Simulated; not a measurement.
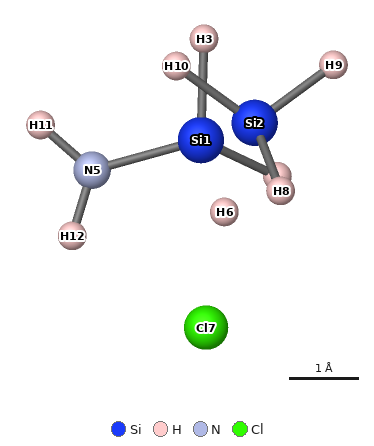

**Figure 1.** The structure as given in the input (ball-and-stick view, seen at a tilt; atoms are numbered from 1 in the order of the input). Bond lengths as drawn: H–N 1.00 Å, H–Si 1.46 to 1.48 Å and N–Si 1.68 Å.

Si₂NH₈Cl: molecular dynamics (part 1 of 4)

Si₂NH₈Cl, computed with RHF/def2-SVP.

It belongs to a series of runs on one base structure; here: dynamics from the highest image of the converged band. Figures and captions count atoms from 1; the log counts them from 0 in places.

Input:
```yaml
crystal:
  periodic: [false, false, false]
  atoms:
    - { symbol: Si, position_ang: [-0.834405, 0.073225, -0.560496] }
    - { symbol: Si, position_ang: [0.79718, -1.260312, 0.981271] }
    - { symbol: H, position_ang: [-0.737298, -1.163731, -1.368402] }
    - { symbol: H, position_ang: [-2.128759, 0.161609, 0.111271] }
    - { symbol: "N", position_ang: [-0.268503, 1.340761, -1.515061] }
    - { symbol: H, position_ang: [0.088544, 0.332987, 0.943069] }
    - { symbol: Cl, position_ang: [-0.100259, 1.923769, 1.611275] }
    - { symbol: H, position_ang: [1.383097, -0.949462, 2.293451] }
    - { symbol: H, position_ang: [-0.122675, -2.41522, 1.056404] }
    - { symbol: H, position_ang: [1.832842, -1.475971, -0.049723] }
    - { symbol: H, position_ang: [0.208295, 1.181485, -2.379833] }
    - { symbol: H, position_ang: [-0.118159, 2.250763, -1.123225] }
basis:
  gaussian: { orbitals: def2-SVP }
hamiltonian:
  xc: hf
md:
  timestep: 0.5
  n_steps: 200
  ensemble: nve
  temperature: 100.0
  initial_velocities: maxwell_boltzmann
  seed: 6290
```

Launch command:
```bash
dft run input.yaml --threads 2 --pin off --max-ram 3072MiB --backend cpu --events-out ev --progress --plain --runs-dir out
```

The program's output:
```
Engine: dft, x86_64-unknown-linux-gnu
Functional definition: HF
  exchange = exact_x
  correlation = 0
1119 factors; integrals over basis functions are off by at most 4.2e-4 eV
mean field evaluation 1: about -29821.5306 eV, gradient 3.3e1 eV
mean field evaluation 2: about -29821.5694 eV, gradient 3.3e1 eV
mean field evaluation 4: about -29824.7567 eV, gradient 3.0e0 eV
mean field evaluation 8: about -29824.7998 eV, gradient 1.4e-1 eV
mean field -29824.79996277 eV, -1096.0411826561 hartree, gradient 2.1e-5 eV, S^2 0.000000; 0 other end points of the search recorded, 0 dependent functions left out
the calculation of the forces begins
reference -29824.79996277 eV, -1096.0411826561 hartree; 30, 30 occupied and 78, 78 virtual orbitals, 1119 factors
md step     0: t =     0.00 fs  T =   100.0 K  F+E_penalty+E_count = -29824.79996277 eV  E_kin = 0.129260 eV  conserved = -29824.67070277 eV  (38 SCF iters)
these checks for a lower state are left out or cut short: starts, cluster_reference, orbital_swaps, neighbouring_geometries, increment
1119 factors; integrals over basis functions are off by at most 4.2e-4 eV
mean field evaluation 16: about -29824.7965 eV, gradient 5.2e-1 eV
mean field -29824.79733050 eV, -1096.0410859220 hartree, gradient 1.2e-5 eV, S^2 0.000000; 0 other end points of the search recorded, 0 dependent functions left out
the calculation of the forces begins
reference -29824.79733050 eV, -1096.0410859220 hartree; 30, 30 occupied and 78, 78 virtual orbitals, 1119 factors
md step     1: t =     0.50 fs  T =    98.0 K  F+E_penalty+E_count = -29824.79733050 eV  E_kin = 0.126671 eV  conserved = -29824.67065967 eV  (25 SCF iters)
[... from here on the SCF iterations and repeated set-up lines of each step are left out, up to the last step ...]
md step     2: t =     1.00 fs  T =    92.5 K  F+E_penalty+E_count = -29824.79008778 eV  E_kin = 0.119534 eV  conserved = -29824.67055422 eV  (26 SCF iters)
md step     3: t =     1.50 fs  T =    84.7 K  F+E_penalty+E_count = -29824.77987615 eV  E_kin = 0.109452 eV  conserved = -29824.67042431 eV  (27 SCF iters)
md step     4: t =     2.00 fs  T =    76.1 K  F+E_penalty+E_count = -29824.76873044 eV  E_kin = 0.098420 eV  conserved = -29824.67031032 eV  (25 SCF iters)
md step     5: t =     2.50 fs  T =    68.2 K  F+E_penalty+E_count = -29824.75844297 eV  E_kin = 0.088201 eV  conserved = -29824.67024180 eV  (26 SCF iters)
md step     6: t =     3.00 fs  T =    61.8 K  F+E_penalty+E_count = -29824.75009789 eV  E_kin = 0.079869 eV  conserved = -29824.67022912 eV  (26 SCF iters)
md step     7: t =     3.50 fs  T =    57.0 K  F+E_penalty+E_count = -29824.74390851 eV  E_kin = 0.073646 eV  conserved = -29824.67026225 eV  (26 SCF iters)
md step     8: t =     4.00 fs  T =    53.4 K  F+E_penalty+E_count = -29824.73938160 eV  E_kin = 0.069068 eV  conserved = -29824.67031402 eV  (26 SCF iters)
md step     9: t =     4.50 fs  T =    50.6 K  F+E_penalty+E_count = -29824.73573062 eV  E_kin = 0.065377 eV  conserved = -29824.67035401 eV  (28 SCF iters)
md step    10: t =     5.00 fs  T =    47.9 K  F+E_penalty+E_count = -29824.73234357 eV  E_kin = 0.061980 eV  conserved = -29824.67036395 eV  (27 SCF iters)
md step    11: t =     5.50 fs  T =    45.4 K  F+E_penalty+E_count = -29824.72906834 eV  E_kin = 0.058721 eV  conserved = -29824.67034705 eV  (28 SCF iters)
md step    12: t =     6.00 fs  T =    43.2 K  F+E_penalty+E_count = -29824.72615410 eV  E_kin = 0.055827 eV  conserved = -29824.67032732 eV  (27 SCF iters)
md step    13: t =     6.50 fs  T =    41.4 K  F+E_penalty+E_count = -29824.72388315 eV  E_kin = 0.053551 eV  conserved = -29824.67033208 eV  (27 SCF iters)
md step    14: t =     7.00 fs  T =    40.1 K  F+E_penalty+E_count = -29824.72216436 eV  E_kin = 0.051795 eV  conserved = -29824.67036894 eV  (27 SCF iters)
md step    15: t =     7.50 fs  T =    38.7 K  F+E_penalty+E_count = -29824.72042340 eV  E_kin = 0.050006 eV  conserved = -29824.67041709 eV  (28 SCF iters)
md step    16: t =     8.00 fs  T =    36.7 K  F+E_penalty+E_count = -29824.71792075 eV  E_kin = 0.047481 eV  conserved = -29824.67044012 eV  (27 SCF iters)
md step    17: t =     8.50 fs  T =    34.0 K  F+E_penalty+E_count = -29824.71430636 eV  E_kin = 0.043896 eV  conserved = -29824.67041012 eV  (27 SCF iters)
md step    18: t =     9.00 fs  T =    30.7 K  F+E_penalty+E_count = -29824.71004674 eV  E_kin = 0.039721 eV  conserved = -29824.67032557 eV  (28 SCF iters)
md step    19: t =     9.50 fs  T =    28.0 K  F+E_penalty+E_count = -29824.70645435 eV  E_kin = 0.036242 eV  conserved = -29824.67021216 eV  (27 SCF iters)
md step    20: t =    10.00 fs  T =    27.2 K  F+E_penalty+E_count = -29824.70530055 eV  E_kin = 0.035193 eV  conserved = -29824.67010788 eV  (25 SCF iters)
md step    21: t =    10.50 fs  T =    29.5 K  F+E_penalty+E_count = -29824.70821363 eV  E_kin = 0.038165 eV  conserved = -29824.67004874 eV  (26 SCF iters)
md step    22: t =    11.00 fs  T =    35.6 K  F+E_penalty+E_count = -29824.71611864 eV  E_kin = 0.046065 eV  conserved = -29824.67005356 eV  (26 SCF iters)
md step    23: t =    11.50 fs  T =    45.5 K  F+E_penalty+E_count = -29824.72894071 eV  E_kin = 0.058823 eV  conserved = -29824.67011785 eV  (28 SCF iters)
md step    24: t =    12.00 fs  T =    58.4 K  F+E_penalty+E_count = -29824.74567403 eV  E_kin = 0.075460 eV  conserved = -29824.67021448 eV  (27 SCF iters)
md step    25: t =    12.50 fs  T =    73.1 K  F+E_penalty+E_count = -29824.76480466 eV  E_kin = 0.094501 eV  conserved = -29824.67030356 eV  (28 SCF iters)
md step    26: t =    13.00 fs  T =    88.7 K  F+E_penalty+E_count = -29824.78495208 eV  E_kin = 0.114609 eV  conserved = -29824.67034273 eV  (27 SCF iters)
md step    27: t =    13.50 fs  T =   104.6 K  F+E_penalty+E_count = -29824.80552297 eV  E_kin = 0.135217 eV  conserved = -29824.67030573 eV  (36 SCF iters)
md step    28: t =    14.00 fs  T =   121.4 K  F+E_penalty+E_count = -29824.82711511 eV  E_kin = 0.156921 eV  conserved = -29824.67019374 eV  (29 SCF iters)
md step    29: t =    14.50 fs  T =   140.4 K  F+E_penalty+E_count = -29824.85149575 eV  E_kin = 0.181460 eV  conserved = -29824.67003549 eV  (35 SCF iters)
md step    30: t =    15.00 fs  T =   163.5 K  F+E_penalty+E_count = -29824.88116762 eV  E_kin = 0.211295 eV  conserved = -29824.66987263 eV  (33 SCF iters)
md step    31: t =    15.50 fs  T =   192.6 K  F+E_penalty+E_count = -29824.91875497 eV  E_kin = 0.249014 eV  conserved = -29824.66974053 eV  (33 SCF iters)
md step    32: t =    16.00 fs  T =   229.6 K  F+E_penalty+E_count = -29824.96649197 eV  E_kin = 0.296825 eV  conserved = -29824.66966717 eV  (32 SCF iters)
md step    33: t =    16.50 fs  T =   275.5 K  F+E_penalty+E_count = -29825.02584355 eV  E_kin = 0.356144 eV  conserved = -29824.66969914 eV  (32 SCF iters)
md step    34: t =    17.00 fs  T =   330.3 K  F+E_penalty+E_count = -29825.09688641 eV  E_kin = 0.426942 eV  conserved = -29824.66994479 eV  (32 SCF iters)
md step    35: t =    17.50 fs  T =   391.6 K  F+E_penalty+E_count = -29825.17684054 eV  E_kin = 0.506237 eV  conserved = -29824.67060342 eV  (33 SCF iters)
md step    36: t =    18.00 fs  T =   453.0 K  F+E_penalty+E_count = -29825.25740948 eV  E_kin = 0.585492 eV  conserved = -29824.67191716 eV  (32 SCF iters)
md step    37: t =    18.50 fs  T =   501.1 K  F+E_penalty+E_count = -29825.32173180 eV  E_kin = 0.647756 eV  conserved = -29824.67397557 eV  (31 SCF iters)
md step    38: t =    19.00 fs  T =   516.6 K  F+E_penalty+E_count = -29825.34400933 eV  E_kin = 0.667709 eV  conserved = -29824.67630052 eV  (32 SCF iters)
md step    39: t =    19.50 fs  T =   479.9 K  F+E_penalty+E_count = -29825.29774536 eV  E_kin = 0.620326 eV  conserved = -29824.67741936 eV  (32 SCF iters)
md step    40: t =    20.00 fs  T =   388.7 K  F+E_penalty+E_count = -29825.17768054 eV  E_kin = 0.502385 eV  conserved = -29824.67529564 eV  (32 SCF iters)
md step    41: t =    20.50 fs  T =   276.3 K  F+E_penalty+E_count = -29825.02683543 eV  E_kin = 0.357136 eV  conserved = -29824.66969931 eV  (32 SCF iters)
md step    42: t =    21.00 fs  T =   208.6 K  F+E_penalty+E_count = -29824.93430347 eV  E_kin = 0.269619 eV  conserved = -29824.66468467 eV  (32 SCF iters)
md step    43: t =    21.50 fs  T =   239.2 K  F+E_penalty+E_count = -29824.97463425 eV  E_kin = 0.309208 eV  conserved = -29824.66542638 eV  (26 SCF iters)
md step    44: t =    22.00 fs  T =   360.2 K  F+E_penalty+E_count = -29825.13679781 eV  E_kin = 0.465547 eV  conserved = -29824.67125082 eV  (31 SCF iters)
md step    45: t =    22.50 fs  T =   508.1 K  F+E_penalty+E_count = -29825.33342459 eV  E_kin = 0.656792 eV  conserved = -29824.67663309 eV  (31 SCF iters)
md step    46: t =    23.00 fs  T =   618.5 K  F+E_penalty+E_count = -29825.47769418 eV  E_kin = 0.799410 eV  conserved = -29824.67828430 eV  (32 SCF iters)
md step    47: t =    23.50 fs  T =   663.3 K  F+E_penalty+E_count = -29825.53434018 eV  E_kin = 0.857384 eV  conserved = -29824.67695599 eV  (31 SCF iters)
md step    48: t =    24.00 fs  T =   649.4 K  F+E_penalty+E_count = -29825.51402312 eV  E_kin = 0.839392 eV  conserved = -29824.67463087 eV  (31 SCF iters)
md step    49: t =    24.50 fs  T =   598.4 K  F+E_penalty+E_count = -29825.44607732 eV  E_kin = 0.773515 eV  conserved = -29824.67256279 eV  (32 SCF iters)
md step    50: t =    25.00 fs  T =   532.3 K  F+E_penalty+E_count = -29825.35911081 eV  E_kin = 0.687999 eV  conserved = -29824.67111202 eV  (35 SCF iters)
md step    51: t =    25.50 fs  T =   467.3 K  F+E_penalty+E_count = -29825.27425262 eV  E_kin = 0.604067 eV  conserved = -29824.67018603 eV  (32 SCF iters)
md step    52: t =    26.00 fs  T =   414.6 K  F+E_penalty+E_count = -29825.20553113 eV  E_kin = 0.535940 eV  conserved = -29824.66959091 eV  (33 SCF iters)
md step    53: t =    26.50 fs  T =   381.5 K  F+E_penalty+E_count = -29825.16224589 eV  E_kin = 0.493065 eV  conserved = -29824.66918063 eV  (34 SCF iters)
md step    54: t =    27.00 fs  T =   372.9 K  F+E_penalty+E_count = -29825.15091407 eV  E_kin = 0.482027 eV  conserved = -29824.66888747 eV  (27 SCF iters)
md step    55: t =    27.50 fs  T =   392.6 K  F+E_penalty+E_count = -29825.17618384 eV  E_kin = 0.507470 eV  conserved = -29824.66871383 eV  (27 SCF iters)
md step    56: t =    28.00 fs  T =   442.6 K  F+E_penalty+E_count = -29825.24077003 eV  E_kin = 0.572045 eV  conserved = -29824.66872524 eV  (26 SCF iters)
md step    57: t =    28.50 fs  T =   522.5 K  F+E_penalty+E_count = -29825.34447021 eV  E_kin = 0.675407 eV  conserved = -29824.66906344 eV  (32 SCF iters)
md step    58: t =    29.00 fs  T =   628.3 K  F+E_penalty+E_count = -29825.48210224 eV  E_kin = 0.812137 eV  conserved = -29824.66996500 eV  (32 SCF iters)
md step    59: t =    29.50 fs  T =   749.2 K  F+E_penalty+E_count = -29825.64020021 eV  E_kin = 0.968463 eV  conserved = -29824.67173683 eV  (32 SCF iters)
md step    60: t =    30.00 fs  T =   865.2 K  F+E_penalty+E_count = -29825.79301411 eV  E_kin = 1.118414 eV  conserved = -29824.67459961 eV  (32 SCF iters)
md step    61: t =    30.50 fs  T =   945.5 K  F+E_penalty+E_count = -29825.90045401 eV  E_kin = 1.222197 eV  conserved = -29824.67825740 eV  (32 SCF iters)
md step    62: t =    31.00 fs  T =   954.2 K  F+E_penalty+E_count = -29825.91459204 eV  E_kin = 1.233429 eV  conserved = -29824.68116300 eV  (31 SCF iters)
md step    63: t =    31.50 fs  T =   870.0 K  F+E_penalty+E_count = -29825.80471582 eV  E_kin = 1.124503 eV  conserved = -29824.68021301 eV  (32 SCF iters)
md step    64: t =    32.00 fs  T =   718.4 K  F+E_penalty+E_count = -29825.60170978 eV  E_kin = 0.928624 eV  conserved = -29824.67308537 eV  (32 SCF iters)
md step    65: t =    32.50 fs  T =   587.8 K  F+E_penalty+E_count = -29825.42346322 eV  E_kin = 0.759741 eV  conserved = -29824.66372251 eV  (32 SCF iters)
md step    66: t =    33.00 fs  T =   578.8 K  F+E_penalty+E_count = -29825.40985103 eV  E_kin = 0.748101 eV  conserved = -29824.66174987 eV  (33 SCF iters)
md step    67: t =    33.50 fs  T =   711.5 K  F+E_penalty+E_count = -29825.58930910 eV  E_kin = 0.919706 eV  conserved = -29824.66960328 eV  (32 SCF iters)
md step    68: t =    34.00 fs  T =   903.6 K  F+E_penalty+E_count = -29825.84661079 eV  E_kin = 1.168018 eV  conserved = -29824.67859314 eV  (32 SCF iters)
md step    69: t =    34.50 fs  T =  1051.2 K  F+E_penalty+E_count = -29826.04058672 eV  E_kin = 1.358764 eV  conserved = -29824.68182292 eV  (32 SCF iters)
md step    70: t =    35.00 fs  T =  1104.2 K  F+E_penalty+E_count = -29826.10726385 eV  E_kin = 1.427328 eV  conserved = -29824.67993593 eV  (31 SCF iters)
md step    71: t =    35.50 fs  T =  1070.9 K  F+E_penalty+E_count = -29826.06053101 eV  E_kin = 1.384274 eV  conserved = -29824.67625670 eV  (32 SCF iters)
md step    72: t =    36.00 fs  T =   985.7 K  F+E_penalty+E_count = -29825.94710846 eV  E_kin = 1.274138 eV  conserved = -29824.67297054 eV  (32 SCF iters)
md step    73: t =    36.50 fs  T =   883.5 K  F+E_penalty+E_count = -29825.81272751 eV  E_kin = 1.141962 eV  conserved = -29824.67076527 eV  (35 SCF iters)
md step    74: t =    37.00 fs  T =   789.1 K  F+E_penalty+E_count = -29825.68955225 eV  E_kin = 1.020000 eV  conserved = -29824.66955206 eV  (32 SCF iters)
md step    75: t =    37.50 fs  T =   717.1 K  F+E_penalty+E_count = -29825.59595106 eV  E_kin = 0.926940 eV  conserved = -29824.66901138 eV  (32 SCF iters)
md step    76: t =    38.00 fs  T =   674.3 K  F+E_penalty+E_count = -29825.54048177 eV  E_kin = 0.871641 eV  conserved = -29824.66884045 eV  (34 SCF iters)
md step    77: t =    38.50 fs  T =   663.2 K  F+E_penalty+E_count = -29825.52607550 eV  E_kin = 0.857243 eV  conserved = -29824.66883292 eV  (34 SCF iters)
md step    78: t =    39.00 fs  T =   684.0 K  F+E_penalty+E_count = -29825.55298827 eV  E_kin = 0.884094 eV  conserved = -29824.66889470 eV  (26 SCF iters)
md step    79: t =    39.50 fs  T =   735.8 K  F+E_penalty+E_count = -29825.62016885 eV  E_kin = 0.951126 eV  conserved = -29824.66904332 eV  (34 SCF iters)
md step    80: t =    40.00 fs  T =   816.7 K  F+E_penalty+E_count = -29825.72501011 eV  E_kin = 1.055605 eV  conserved = -29824.66940521 eV  (34 SCF iters)
md step    81: t =    40.50 fs  T =   921.7 K  F+E_penalty+E_count = -29825.86153083 eV  E_kin = 1.191326 eV  conserved = -29824.67020434 eV  (31 SCF iters)
md step    82: t =    41.00 fs  T =  1040.9 K  F+E_penalty+E_count = -29826.01722676 eV  E_kin = 1.345514 eV  conserved = -29824.67171266 eV  (33 SCF iters)
md step    83: t =    41.50 fs  T =  1156.9 K  F+E_penalty+E_count = -29826.16947057 eV  E_kin = 1.495371 eV  conserved = -29824.67409956 eV  (31 SCF iters)
md step    84: t =    42.00 fs  T =  1243.1 K  F+E_penalty+E_count = -29826.28388591 eV  E_kin = 1.606785 eV  conserved = -29824.67710092 eV  (32 SCF iters)
md step    85: t =    42.50 fs  T =  1268.9 K  F+E_penalty+E_count = -29826.31974018 eV  E_kin = 1.640240 eV  conserved = -29824.67950033 eV  (31 SCF iters)
md step    86: t =    43.00 fs  T =  1214.9 K  F+E_penalty+E_count = -29826.24931190 eV  E_kin = 1.570354 eV  conserved = -29824.67895779 eV  (31 SCF iters)
md step    87: t =    43.50 fs  T =  1096.8 K  F+E_penalty+E_count = -29826.09138076 eV  E_kin = 1.417762 eV  conserved = -29824.67361830 eV  (31 SCF iters)
md step    88: t =    44.00 fs  T =   980.1 K  F+E_penalty+E_count = -29825.93280504 eV  E_kin = 1.266901 eV  conserved = -29824.66590381 eV  (31 SCF iters)
md step    89: t =    44.50 fs  T =   947.8 K  F+E_penalty+E_count = -29825.88798583 eV  E_kin = 1.225119 eV  conserved = -29824.66286642 eV  (32 SCF iters)
md step    90: t =    45.00 fs  T =  1031.0 K  F+E_penalty+E_count = -29826.00052627 eV  E_kin = 1.332689 eV  conserved = -29824.66783766 eV  (32 SCF iters)
md step    91: t =    45.50 fs  T =  1178.5 K  F+E_penalty+E_count = -29826.19885308 eV  E_kin = 1.523367 eV  conserved = -29824.67548598 eV  (32 SCF iters)
md step    92: t =    46.00 fs  T =  1305.9 K  F+E_penalty+E_count = -29826.36763613 eV  E_kin = 1.688042 eV  conserved = -29824.67959442 eV  (32 SCF iters)
md step    93: t =    46.50 fs  T =  1359.8 K  F+E_penalty+E_count = -29826.43690850 eV  E_kin = 1.757637 eV  conserved = -29824.67927129 eV  (32 SCF iters)
md step    94: t =    47.00 fs  T =  1334.4 K  F+E_penalty+E_count = -29826.40159184 eV  E_kin = 1.724872 eV  conserved = -29824.67672014 eV  (31 SCF iters)
md step    95: t =    47.50 fs  T =  1253.0 K  F+E_penalty+E_count = -29826.29347679 eV  E_kin = 1.619579 eV  conserved = -29824.67389742 eV  (35 SCF iters)
md step    96: t =    48.00 fs  T =  1145.4 K  F+E_penalty+E_count = -29826.15224429 eV  E_kin = 1.480594 eV  conserved = -29824.67165044 eV  (31 SCF iters)
md step    97: t =    48.50 fs  T =  1037.5 K  F+E_penalty+E_count = -29826.01125132 eV  E_kin = 1.341134 eV  conserved = -29824.67011683 eV  (32 SCF iters)
md step    98: t =    49.00 fs  T =   947.6 K  F+E_penalty+E_count = -29825.89410623 eV  E_kin = 1.224928 eV  conserved = -29824.66917830 eV  (32 SCF iters)
md step    99: t =    49.50 fs  T =   887.3 K  F+E_penalty+E_count = -29825.81565860 eV  E_kin = 1.146974 eV  conserved = -29824.66868421 eV  (33 SCF iters)
md step   100: t =    50.00 fs  T =   862.9 K  F+E_penalty+E_count = -29825.78389034 eV  E_kin = 1.115368 eV  conserved = -29824.66852278 eV  (28 SCF iters)
md step   101: t =    50.50 fs  T =   876.4 K  F+E_penalty+E_count = -29825.80146230 eV  E_kin = 1.132827 eV  conserved = -29824.66863575 eV  (25 SCF iters)
md step   102: t =    51.00 fs  T =   926.5 K  F+E_penalty+E_count = -29825.86656250 eV  E_kin = 1.197535 eV  conserved = -29824.66902751 eV  (33 SCF iters)
md step   103: t =    51.50 fs  T =  1008.1 K  F+E_penalty+E_count = -29825.97283028 eV  E_kin = 1.303040 eV  conserved = -29824.66979001 eV  (32 SCF iters)
md step   104: t =    52.00 fs  T =  1111.7 K  F+E_penalty+E_count = -29826.10810746 eV  E_kin = 1.437014 eV  conserved = -29824.67109380 eV  (32 SCF iters)
md step   105: t =    52.50 fs  T =  1221.6 K  F+E_penalty+E_count = -29826.25219759 eV  E_kin = 1.579082 eV  conserved = -29824.67311548 eV  (32 SCF iters)
md step   106: t =    53.00 fs  T =  1314.4 K  F+E_penalty+E_count = -29826.37488242 eV  E_kin = 1.699052 eV  conserved = -29824.67583044 eV  (31 SCF iters)
md step   107: t =    53.50 fs  T =  1360.8 K  F+E_penalty+E_count = -29826.43754294 eV  E_kin = 1.758961 eV  conserved = -29824.67858228 eV  (26 SCF iters)
```

The run behind this (12 atoms in its input) took 2.8 min of wall time on 2 threads of Intel Xeon 6975P-C (Granite Rapids), with a peak memory of 0.23 GiB. The host was shared, so the time is rough. The program was a development build.
